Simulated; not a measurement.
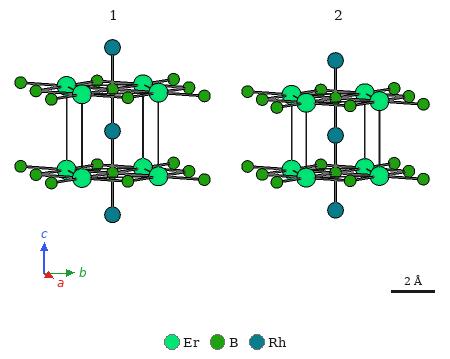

Two geometries of crystalline ErBRh (a generated structure, set up in Pmmm) (coarse preliminary run), drawn at one scale. One is the start of a relaxation, the other its converged end. The picture is a ball-and-stick view of the cell of the calculation, seen slightly off an axis.

These are results of DFT PBE, scalar-relativistic, plane waves, PAW; 4f electrons in the core of a trivalent norm-conserving potential, not measurements. Settings: plane-wave cutoff 770 eV; k-point mesh 6 × 6 × 6; occupations gaussian; smearing width 0.1 eV; no spin polarisation; cell and atoms relaxed; force threshold 0.04 eV/Å; at most 70 steps.

Question: Which geometry has the lower energy?

Answer: Structure 1 is the relaxed one. After 4 accepted moves (5 points after the start) the energy has fallen by 487 meV per atom. All forces vanish by symmetry, so only the cell relaxes. The pressure goes from 45.27 to 0.15 GPa. The SCF was repeated once at an unchanged geometry on a basis and grid sized afresh for the cell, which shifted the energy by 1.4 meV per atom at most. No atom moves by more than 0.005 Å relative to the cell. The volume changes by +22.6 %, with a 3.465 → 3.642 Å (+5.1 %), b 3.489 → 3.642 Å (+4.4 %), c 3.515 → 3.929 Å (+11.8 %). Among the contacts that change: Er–Er 3.515 → 3.929 Å, Er–Rh 3.022 → 3.239 Å, B–Rh 1.758 → 1.965 Å, Er–Er 3.465 → 3.642 Å. Within 0.06 Å the space group is P4/mmm at the start and P4/mmm at the end; at a tighter tolerance it can be lower.

The PBE cell relaxation behind this (3 atoms in its input) took 97 s on one thread of Intel Xeon at 2.5 GHz (Skylake/Cascade Lake), with a peak memory of 0.45 GiB. The command was `dft run input.yaml --threads 1 --pin off --max-ram 2560MiB --backend cpu --events-out ev --progress --plain --runs-dir out`. The host was shared, and the program was a development build.
